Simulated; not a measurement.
# AlNi: a closer look at a trial structure, part 3 of 3

This session takes a relaxed cell of AlNi and sets out to see whether it has a gap, which orbitals make up the states near it and how charge is shared, tighten the relaxation, test it by its phonons and repeat the electronic structure at other levels of theory.

DFT PBE, scalar-relativistic, plane waves, PAW. Earlier steps stand in the parts before.

## 10. Level of theory: LDA

Input file input.yaml:

```yaml
crystal:
  lattice:
    - [2.8928586304, 0.0, 0.0]
    - [0.0, 2.8928586304, 0.0]
    - [0.0, 0.0, 2.8928586304]
  atoms:
    - { symbol: Al, position: [0.0, 0.0, 0.0] }
    - { symbol: Ni, position: [0.5, 0.5, 0.5] }
basis:
  ecutwfc: 420
kpoints:
  mp_grid: { grid: [20, 20, 20] }
  band_path:
    path:
      - [[0.0, 0.0, 0.0], [0.0, 0.5, 0.0], [0.5, 0.5, 0.0], [0.0, 0.0, 0.0], [0.5, 0.5, 0.5], [0.0, 0.5, 0.0]]
      - [[0.5, 0.5, 0.5], [0.5, 0.5, 0.0]]
    npoints: 14
hamiltonian:
  xc: lda
scf:
  occupations: { method: gaussian, width: 0.1 }
  n_extra_bands: 6
output:
  forces: true
  stress: true
  eigenvalues: true
  populations: true
  dos: { projected: true, de: 0.02, nscf_kmesh: { grid: [24, 24, 24] } }
  bader: true
  write_density: true
  write_potential: true
  elf: true
  volumetric_format: npy
```

Started as:

```bash
> dft run input.yaml --threads 1 --pin off --max-ram 2560MiB --backend cpu --events-out ev --progress --plain --runs-dir out
```

The program printed:

```text
Warning: RAYON_NUM_THREADS=1 ignored (pool sized by the plan → 1); use --threads N
scf.n_extra_bands = 6 over 11 filled bands (N_el = 21.0): the run solves 17 bands
Engine: dft, x86_64-unknown-linux-gnu
Pseudopotentials: kind: paw
Pseudopotential: Al, paw, valence charge 3, recommended cutoff 420 eV (normal), Al.paw
Pseudopotential: Ni, paw, valence charge 18, recommended cutoff 420 eV (normal), Ni.paw
Functional definition: SPW92
  exchange = slater_x
  correlation = pw_c
Crystal: 2 atoms, lattice volume = 24.209 Å³
Basis set: ecut = 420 eV, 461 PW (Γ)
Bands: 17, of which v1, the nominal top of the filled ones, is band 11 counted from 1 (10 counted from 0)
Symmetry: 48 space group operations
Space group: Pm-3m (ITA 221), of the structure as read, at distance tolerance 2.9e-5 Å
k-points: 286 of 8000
Non-local potential: Al, projectors of the file, l = 0: 2, l = 1: 2, l = 2: 1
Non-local potential: Ni, projectors of the file, l = 0: 3, l = 1: 2, l = 2: 3, l = 3: 1
PAW form: soft (Blöchl's): semilocal exchange-correlation on the pseudo side does not see the compensation charge
PAW frozen core: Al, regenerated for the run's functional, and the local potential with it (the file was generated under x = pbe(κ = 0.804, μ = 0.2195149727645171), c = pbe(β = 0.06672455060314922))
PAW frozen core: Ni, regenerated for the run's functional, and the local potential with it (the file was generated under x = pbe(κ = 0.804, μ = 0.2195149727645171), c = pbe(β = 0.06672455060314922))
PAW one-centre angular grid: Al, 110 points (default); XC on 64 Gauss nodes
PAW one-centre angular grid: Ni, 590 points (default); XC on 64 Gauss nodes
Initial density: superposition of atomic densities (neutral atoms: chi_scale 0, normalization atom), corrected by the library's trained network
Initial wavefunctions: pseudopotential atomic-orbital guess
Functional: x = slater, c = lda
SCF iter   1: F=—  HF=-6287.618066 eV  |F-HF|=—  |Δ(HF+E_count)|=         —  Δρ=1.33e-2  dr2=1.75e-2  ethr=1.77e-3  ⟨swp⟩=5.0  Hψ=22129  notcnv=0  defer=19
preconditioner: auto → none  [metal: Δε(μ)=0.002 eV  Ē_g=11.763 eV  σ=0.100 eV  W_gap=0.01  n_scr=6 (ndim 8)  ℏωp=27.2 eV  f_vac=0.000  D(μ)=0.97/eV (n_scr^D=6)  sad-step TF]
SCF iter   2: F=—  HF=-6287.614828 eV  |F-HF|=—  |Δ(HF+E_count)|=   3.24e-3  Δρ=3.10e-3  dr2=9.10e-4  ethr=8.32e-5  ⟨swp⟩=2.9  Hψ=9638  notcnv=0  defer=45
SCF iter   3: F=—  HF=-6287.614681 eV  |F-HF|=—  |Δ(HF+E_count)|=   1.47e-4  Δρ=9.27e-4  dr2=1.37e-4  ethr=4.34e-6  ⟨swp⟩=1.0  Hψ=4444  notcnv=0  defer=45
SCF iter   4: F=—  HF=-6287.614654 eV  |F-HF|=—  |Δ(HF+E_count)|=   2.72e-5  Δρ=8.51e-5  dr2=1.64e-6  ethr=6.51e-7  ⟨swp⟩=1.0  Hψ=4421  notcnv=0  defer=45
SCF iter   5: F=—  HF=-6287.614664 eV  |F-HF|=—  |Δ(HF+E_count)|=   1.03e-5  Δρ=5.58e-6  dr2=2.89e-9  ethr=7.83e-9  ⟨swp⟩=2.5  Hψ=6739  notcnv=0  defer=45
SCF iter   6: F=-6287.614664 eV  HF=-6287.614664 eV  |F-HF|=1.00e-11  |Δ(HF+E_count)|=  4.85e-10  Δρ=3.30e-7  dr2=1.32e-11  ethr=1.38e-11  ⟨swp⟩=8.2  Hψ=26903  notcnv=0
SCF 1 converged in 6 iterations: F = -6287.614664 eV  dr2 = 1.32e-11
NSCF: frozen V_eff on 86 k-points
NSCF: frozen V_eff on 455 k-points
SCF converged after 6 iterations
Free energy (F): -6287.614664 eV
Harris-Foulkes:  -6287.614664 eV  (|F-HF|=1.00e-11)
Internal energy: -6287.609871 eV  (E = F + TS)
E sigma→0 (E₀):  -6287.612268 eV
Entropy (-TS):   -0.004793 eV (-2.397 meV/atom)
Fermi energy:    13.434220 eV
--- Per-component energies (eV) ---
  E_band       = -342.998101
  E_kinetic    = 311.476836
  E_local      = -4468.330568  (includes V_loc(G=0)·N_el)
  E_nonlocal   = 651.487005
  E_hartree    = 1919.452395
  E_xc         = -125.424502
  E_vxc        = -140.763918  (∫ρ·V_xc dr)
  E_paw        = -2009.713276  (= ΣΔE_a)
  E_vpaw       = -535.772857  (= ΣTr[D̂ρ^β])
  E_aug_tail   = 0.000420  (compensation charges beyond the density's cutoff)
  E_ewald      = -2567.048019
  E_core_change = 0.489837  (= ΣΔE_core)
  E_smearing   = -0.004793  (= −TS)
  E_closure    = -0.000000  (closes the sum)
  Σ components = -6287.614664   (vs F -6287.614664, Δ=0.00e0)
--- Forces (eV/Å), atoms counted from 1 ---
  atom   1  Al     0.00000000     0.00000000     0.00000000
  atom   2  Ni     0.00000000     0.00000000    -0.00000000
  max |Σ_I F_I| component: 5.05e-29 eV/Å
--- Stress (GPa, compression-positive) ---
      -10.250153       0.000000       0.000000
        0.000000     -10.250153       0.000000
        0.000000       0.000000     -10.250153
  P = ⅓ Tr σ = -10.2502 GPa (-102.502 kbar)
--- Band table (eV; the first three rows and the last of 286) ---
  k-point 0: bands = ["-89.0222", "-49.8538", "-49.8538", "-49.8538", "2.4112", "10.2485", "10.2485", "11.9106", "11.9106", "11.9106", "18.8352", "18.8352", "18.8352", "21.5784", "21.5784", "26.7129", "33.7994"]
  k-point 1: bands = ["-89.0221", "-49.8543", "-49.8537", "-49.8537", "2.4569", "10.2459", "10.2592", "11.8904", "11.8904", "11.9128", "18.3101", "18.8956", "18.8956", "21.5811", "22.0529", "26.8752", "33.2716"]
  k-point 2: bands = ["-89.0220", "-49.8559", "-49.8536", "-49.8536", "2.5936", "10.2325", "10.2902", "11.8330", "11.8330", "11.9190", "17.2728", "19.0740", "19.0740", "21.5893", "22.9173", "27.3868", "32.2023"]
  k-point 285: bands = ["-89.0181", "-49.8721", "-49.8721", "-49.8721", "9.3964", "9.3964", "9.3964", "12.4621", "12.4621", "15.4414", "15.4414", "15.4414", "16.9064", "17.8866", "17.8866", "17.8866", "20.8176"]
--- Löwdin populations: 2 sites ---
  site symbol       q [e]
     0     Al      3.2866
     1     Ni     17.5344
  spilling = 0.008520 (of n_electrons = 21.000000)
--- Bader charges: 2 sites ---
  site symbol  charge [e]  shift [e]
     0     Al      1.5651     0.0000
     1     Ni     -1.5651     0.0000
  estimated error of the sums over rays = 3.8e-4 e
```

It took 32 s on 1 thread of Intel Xeon at 2.70GHz, shared host; peak memory 0.41 GiB.

Per atom:

```tsv
atom	Löwdin electrons	Bader charge (e)	Bader volume (Å³)
Al1	3.29	+1.57	7.1
Ni2	17.53	-1.57	17.1
```

The Löwdin counts miss 0.18 of the 21 electrons, which the atomic orbitals do not span, so they are no charges.

bands.tsv at the labelled points (eV, zero at the Fermi level; the bands nearest the Fermi level):

```tsv
point	band 7	band 8	band 9	band 10	band 11	band 12	band 13	band 14
Γ	-3.19	-1.52	-1.52	-1.52	5.40	5.40	5.40	8.14
X	-2.72	-2.22	-2.22	-1.44	-0.64	8.30	9.86	9.86
M	-2.81	-2.81	-2.05	-2.05	-1.00	1.41	2.43	11.98
Γ	-3.19	-1.52	-1.52	-1.52	5.40	5.40	5.40	8.14
R	-4.04	-0.97	-0.97	2.01	2.01	2.01	3.47	4.45
X	-2.72	-2.22	-2.22	-1.44	-0.64	8.30	9.86	9.86
R	-4.04	-0.97	-0.97	2.01	2.01	2.01	3.47	4.45
M	-2.81	-2.81	-2.05	-2.05	-1.00	1.41	2.43	11.98
```

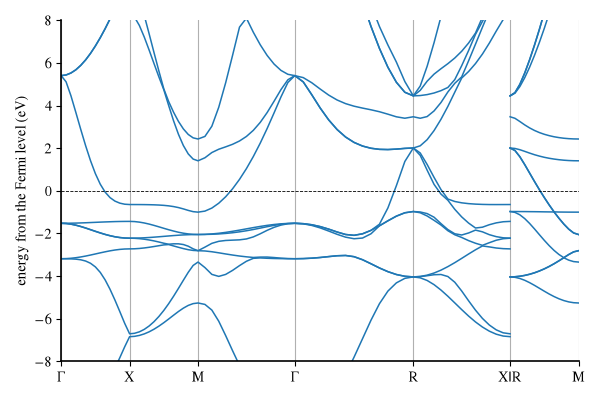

Bands along the path. Deeper bands lie below the window drawn.

Counts of states by energy window (eV from the Fermi level), total and by projection:

```
from  to  total  Al 3s  Al 3p  Ni 4s  Ni 3d
  -8  -7   0.37   0.13   0.16   0.05   0.02
  -7  -6   0.49   0.18   0.20   0.04   0.06
  -6  -5   0.65   0.18   0.23   0.04   0.19
  -5  -4   0.76   0.10   0.29   0.06   0.30
  -4  -3   2.06   0.06   0.52   0.04   1.41
  -3  -2   3.52   0.01   0.32   0.05   3.10
  -2  -1   3.35   0.01   0.17   0.03   3.09
  -1   0   1.18   0.03   0.23   0.04   0.85
   0   1   0.59   0.04   0.23   0.02   0.26
   1   2   0.38   0.03   0.14   0.07   0.10
   2   3   0.84   0.18   0.19   0.17   0.17
   3   4   0.79   0.22   0.25   0.09   0.12
   4   5   0.77   0.18   0.30   0.09   0.08
   5   6   0.88   0.12   0.43   0.11   0.07
```

A further 9 or so states lie below the table's range.

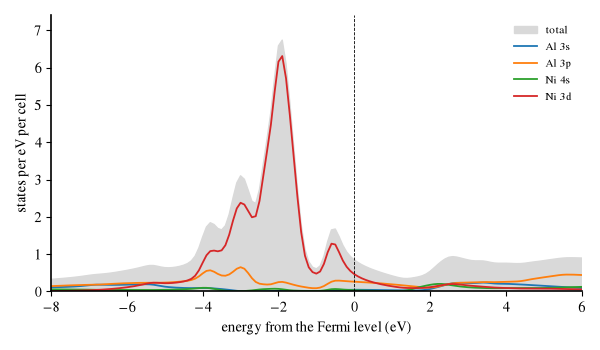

Total and projected density of states, smoothed over about 0.40 eV.

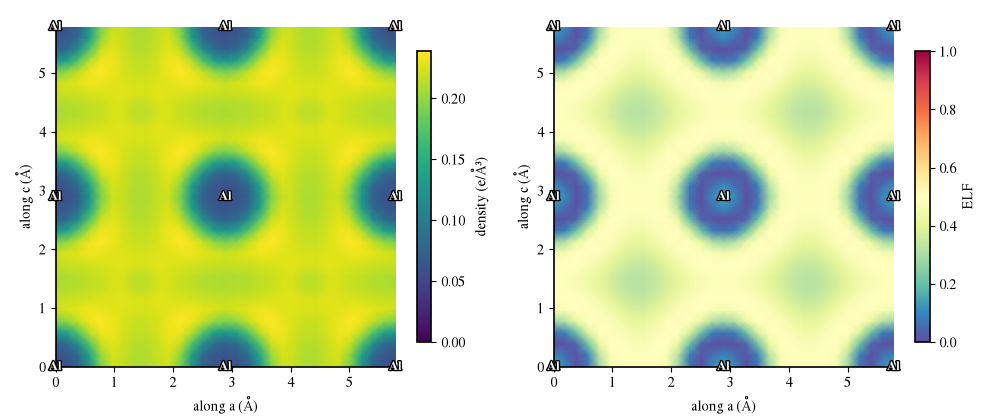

Density (left) and ELF (right) in a lattice plane of the grid's cell (edges 2.89 and 2.89 Å, at 0.000 of the third edge), which holds Al. Only atoms in the plane are labelled. Both are smooth fields of the valence electrons: close to the nuclei they are not physical.

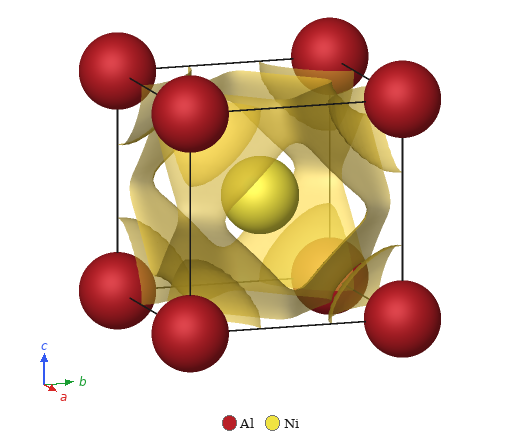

Surface of ELF = 0.46, drawn in one cell.

Maxima of ELF outside the ion cores: 0.52 in the shell around Al, 1.0 Å from Al.

## 11. The levels side by side

```tsv
level	gap (eV)	pressure (GPa)	CPU time	against the first
PBE	0.00	0.0	31 s	× 1
r2SCAN	0.00	-5.1	58 s	× 1.9
LDA	0.00	-10.3	32 s	× 1
```

All at the geometry relaxed with the first.

## 12. Summary of results

This closing draws on all 3 parts.

| quantity | value |
| --- | --- |
| gap | none (metal) |
| states at the Fermi level | 0.85 per eV per cell |
| Bader charges | Al +1.67, Ni -1.67 e |
| optical modes at Γ | 288 cm⁻¹ |
| gap (r2SCAN) | none (metal) |
| states at the Fermi level (r2SCAN) | 0.82 per eV per cell |
| Bader charges (r2SCAN) | Al +1.79, Ni -1.79 e |
| gap (LDA) | none (metal) |
| states at the Fermi level (LDA) | 0.83 per eV per cell |
| Bader charges (LDA) | Al +1.57, Ni -1.57 e |

In words: It comes out metallic. Of the projected weight within 0.25 eV of the Fermi level, the largest part is Ni 3d (59 %) and Al 3p (32 %). Charge transfer between the atoms is strong (Bader charges up to 1.7 e). No zone-centre mode is imaginary. That tests stability at Γ alone. All levels find a metal. At this fixed cell LDA gives -10.3 GPa, so it would relax to a smaller volume. Spin polarisation is off in the runs that give these values; a magnetic solution could lie lower. For a metal these values are sensitive to the k mesh.
